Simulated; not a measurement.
## Predicting a hybrid from its neighbours: C5H9NO (N-methylpyrrolidone (NMP))

The species is C5H9NO (16 atoms), meant as a singlet with charge 0. SMILES: `CN1CCCC1=O`. The coordinates come from a PBE0-D4/def2-TZVP relaxation. This is one conformer, not always the lowest.

The HOMO–LUMO gap y, in eV, basis 6-31G(d); a is the functional's share of exact exchange. Programs: an electronic-structure code.

| functional | program | a | y (eV) |
| --- | --- | --- | --- |
| revPBE | unnamed code | 0 | 5.37 |
| BLYP | unnamed code | 0 | 5.34 |
| B3LYP | unnamed code | 0.2 | 7.44 |
| PBE0 | unnamed code | 0.25 | ? |
| BHLYP | unnamed code | 0.5 | 10.42 |

Fit y = c + s·a to the known rows and predict PBE0.


1. Means of the 4 rows: a = 0.1750, y = 7.143.
2. Σ(Δa)² = 0.1675, Σ(Δa·Δy) = 1.6983, so the slope is 1.6983/0.1675 = 10.139.
3. Intercept: 7.143 − (10.139) × 0.1750 = 5.369. The largest residual of the fit is 0.043.
4. PBE0: 5.369 + (10.139) × 0.25 = 7.90 eV.

The run gave 7.94 eV, so the prediction is off by -0.04 eV, within the largest residual. Exact exchange lowers occupied levels and raises empty ones.

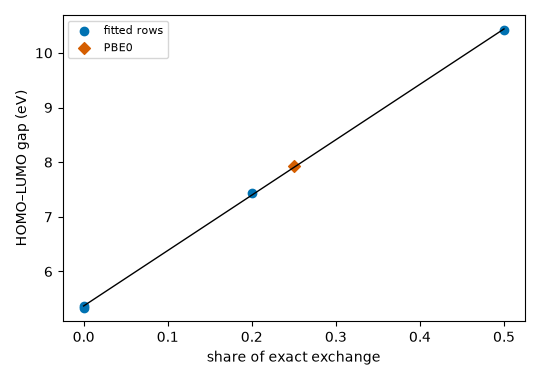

The fitted line, with the withheld row.

Cost: 5 timed runs behind this (inputs of 16 atoms) took 17 to 22 s of wall time each (median 20 s), on one thread of Arm Neoverse V2. Launch command of the longest: `dft run input.yaml --threads 1 --pin off --max-ram 3480MiB --events-out events.jsonl --progress --plain --runs-dir runs`. The hosts were shared with other jobs. The program was a development build.
